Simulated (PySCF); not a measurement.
NMR shielding calculation of C₂H₃Cl₃Si

C₂H₃Cl₃Si, SMILES C=C[Si](Cl)(Cl)Cl, computed with GIAO PBE0/pcSseg-1 NMR shielding, non-relativistic, IEF-PCM acetonitrile (PySCF 2.14.0).

The geometry comes from this level: PBE0-D3(BJ)/def2-SVP. Figures and captions count atoms from 1; the log counts them from 0 in places.

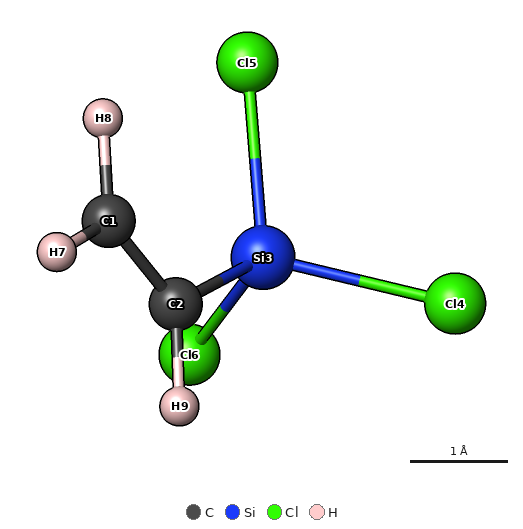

*The input geometry (ball-and-stick view, seen at a tilt; atoms are numbered from 1 in the order of the input).*

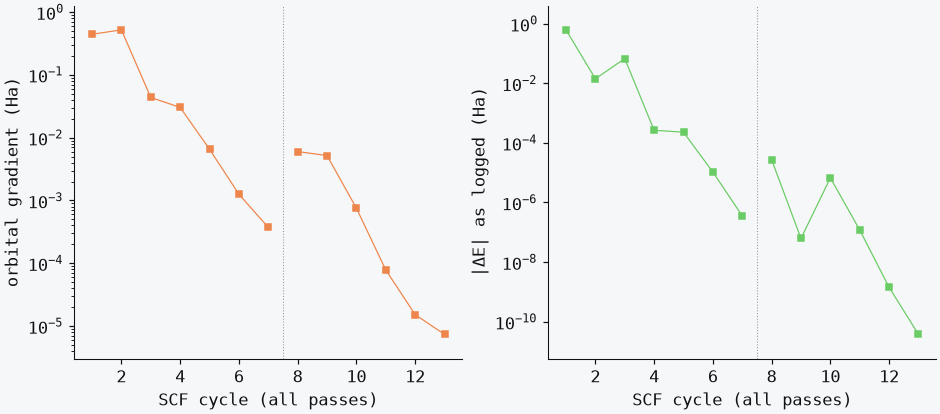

*Convergence of the self-consistent field: orbital gradient and size of the energy change against the SCF cycle. The dotted line marks the change from a coarse to the final integration grid.*

The first 7 cycles use a coarse grid, the final grid takes over at cycle 8, and the field converges after 13 cycles in all.

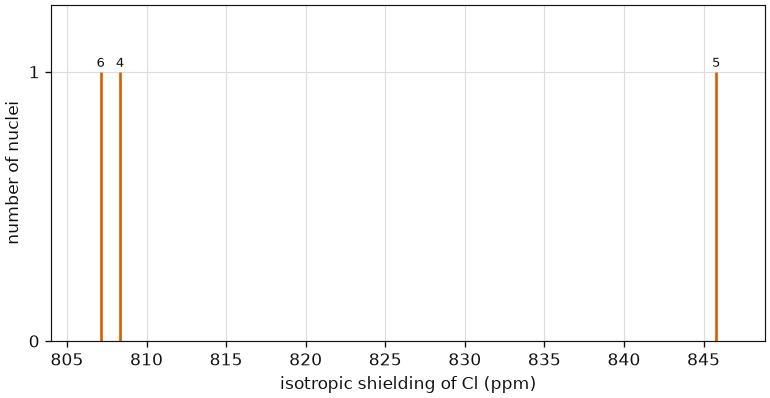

*Isotropic shieldings of the chlorine nuclei in this fixed geometry, labelled by atom number; shielding grows to the right, so chemical shift grows to the left.*

The least shielded is Cl6 (807.1 ppm), the most shielded Cl5 (845.8 ppm).

These pictures come from the run below.

**Input**
```
{"job": {"xc": "PBE0", "basis": "pcSseg-1", "solvent": "acetonitrile", "kind": "nmr", "pop": false}, "charge": 0, "multiplicity": 1}
C     -1.606612    -0.109736     0.049374
C     -0.421396    -0.451747    -0.465601
Si     1.182604     0.213867     0.148794
Cl     2.427702    -1.303613     0.744514
Cl     0.880444     1.470749     1.743588
Cl     2.137170     1.244194    -1.346957
H     -2.543859    -0.514789    -0.346564
H     -1.687866     0.590354     0.887457
H     -0.377903    -1.154906    -1.307058
```

The first line tells a small driver script what to run in PySCF; the rest is the geometry in Å.

Launched with:
```bash
OMP_NUM_THREADS=1 python <driver script> task.json out
```

**Output**
```
coarse grid: 10528 points
cycle   1  E = -1747.4209357686  dE =  6.209e-01  |g| = 4.425e-01  |ddm| = 2.885e+00
cycle   2  E = -1747.4067413809  dE =  1.419e-02  |g| = 5.196e-01  |ddm| = 1.025e+00
cycle   3  E = -1747.4740789778  dE = -6.734e-02  |g| = 4.361e-02  |ddm| = 5.690e-01
cycle   4  E = -1747.4743440007  dE = -2.650e-04  |g| = 3.032e-02  |ddm| = 5.813e-02
cycle   5  E = -1747.4745720634  dE = -2.281e-04  |g| = 6.543e-03  |ddm| = 2.442e-02
cycle   6  E = -1747.4745825489  dE = -1.049e-05  |g| = 1.257e-03  |ddm| = 6.323e-03
cycle   7  E = -1747.4745829039  dE = -3.549e-07  |g| = 3.731e-04  |ddm| = 1.358e-03
final grid: 85696 points
cycle   8  E = -1747.5060566577  dE = -2.735e-05  |g| = 6.008e-03  |ddm| = 1.552e-02
cycle   9  E = -1747.5060565956  dE =  6.212e-08  |g| = 5.189e-03  |ddm| = 8.493e-03
cycle  10  E = -1747.5060632981  dE = -6.703e-06  |g| = 7.540e-04  |ddm| = 4.615e-03
cycle  11  E = -1747.5060634171  dE = -1.190e-07  |g| = 7.840e-05  |ddm| = 7.042e-04
cycle  12  E = -1747.5060634185  dE = -1.421e-09  |g| = 1.527e-05  |ddm| = 1.024e-04
cycle  13  E = -1747.5060634186  dE = -3.729e-11  |g| = 7.385e-06  |ddm| = 1.729e-05
converged SCF energy = -1747.5060634186

GIAO shielding tensors (ppm)
atom      isotropic    diamagn.    paramagn.     s11        s22        s33       span
  0 C       31.596     254.104    -222.507    -94.934     20.201    169.521    264.456
  1 C       46.710     262.335    -215.624    -63.316     45.151    158.297    221.613
  2 Si     326.344     875.326    -548.982    303.435    331.862    343.735     40.300
  3 Cl     808.329    1147.091    -338.763    688.426    771.549    965.011    276.585
  4 Cl     845.786    1148.169    -302.383    705.488    852.681    979.190    273.702
  5 Cl     807.112    1147.159    -340.048    688.033    770.029    963.273    275.240
  6 H       24.324      28.251      -3.927     21.718     23.507     27.746      6.028
  7 H       24.551      30.470      -5.919     20.496     22.733     30.425      9.929
  8 H       24.901      30.121      -5.220     23.303     23.627     27.773      4.469
```

**Key numbers**

```tsv
quantity	value
outcome	converged
total energy	−1747.506063 hartree
HOMO	−8.51 eV
LUMO	−1.08 eV
dipole moment	3.20 D
isotropic shielding, C	31.6 to 46.7 ppm
isotropic shielding, Si	326.3 ppm
isotropic shielding, Cl	807.1 to 845.8 ppm
isotropic shielding, H	24.3 to 24.9 ppm
hardware	1 CPU thread, shared host
wall time	13 s
peak memory	0.88 GiB
```

Hardware used: one thread of Intel Xeon at 2.6 GHz. The machine was shared with other jobs.
